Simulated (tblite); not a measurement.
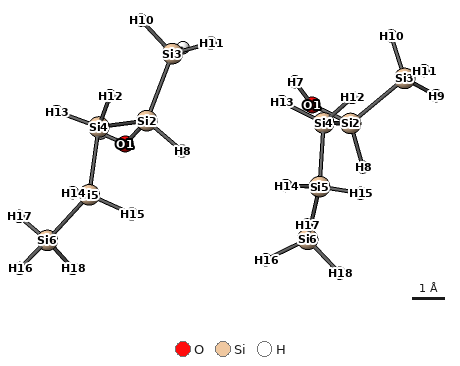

Two geometries of Si₅H₁₂O, drawn at one scale. One is the start of a relaxation, the other its converged end. The picture is a ball-and-stick view, seen from a free direction.

All numbers below come from GFN2-xTB geometry optimisation, gas phase in tblite. 

Which one is relaxed?

The left one is the relaxed one. After 198 geometry steps the energy has fallen by 0.803 eV. The atom that moves furthest after the best rigid fit is H7 (2.09 Å). By element the largest moves are H 2.09 Å, O 1.83 Å, Si 0.96 Å. Some distances before and after: Si2–Si3 2.207 → 2.320 Å, Si2–Si4 2.217 → 2.324 Å, Si5–Si6 2.210 → 2.314 Å, O1–Si2 1.734 → 1.644 Å. Among the angles between lasting bonds that change: O1–Si2–H8 110.2° → 97.0°, Si2–O1–H7 111.2° → 122.7°, Si3–Si2–Si4 108.4° → 119.0°. Among other motions, groups turn about Si2–Si3 by about 65°, Si4–Si5 by about 50°, Si2–Si4 by about 35°.

Timing: the GFN2-xTB geometry optimisation behind this (18 atoms in its input) took 3.8 s of wall time on one thread of Arm Neoverse N1, with a peak memory of 0.18 GiB. The host was shared, so the time is rough.
